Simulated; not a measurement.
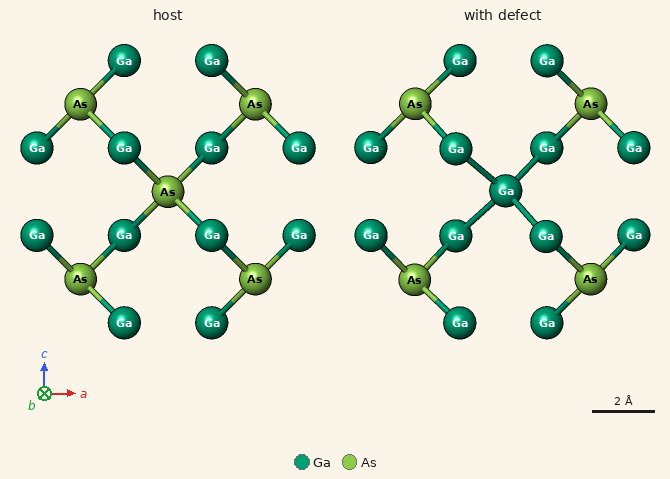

Left: perfect GaAs. Right: the same region with one point defect, after relaxing the atoms in a supercell of 64 sites. A ball-and-stick model of the atoms within 5.4 Å of one point, in a slice 3.4 Å thick across the line of sight, seen along the b axis.

These are results of an electronic-structure code, DFT, PBEsol, PAW, plane waves, not measurements. Settings: plane-wave cutoff 420 eV; k-point mesh 1 × 1 × 1; mesh shifted by (0.25, 0.25, 0.25); collinear spin. Fermi-Dirac smearing of 0.01 eV. A uniform background neutralises the charged cell. The axes drawn are those of the host's conventional cell.

Question: Which defect is it?

Answer: An arsenic atom is replaced by gallium.

The charge state of the cell is +1.

Question: What does the relaxation do around it?

Answer: In the host the As atom has 4 Ga at 2.45 Å; the Ga atom ends with 4 Ga at 2.37 to 2.57 Å. Of the host's atoms, a gallium atom moves furthest from its site, by 0.12 Å. The Ga atom itself moves 0.09 Å from where it was put. The cell's net moment is 1.00 μB.

Limits of the set-up: the cell is charged, on a uniform background, and energies carry no finite-size correction.

The PBEsol relaxation behind this (64 atoms in its input) took 14 s of wall time on one NVIDIA GB300 GPU, with 8 threads of Arm Neoverse V2. The command was `dft run in.yaml --threads 8 --pin off --max-ram 118750MiB --runs-dir r --events-out ev --progress --plain --backend cuda --devices 0,`. The machine was shared, and the program was a development build.
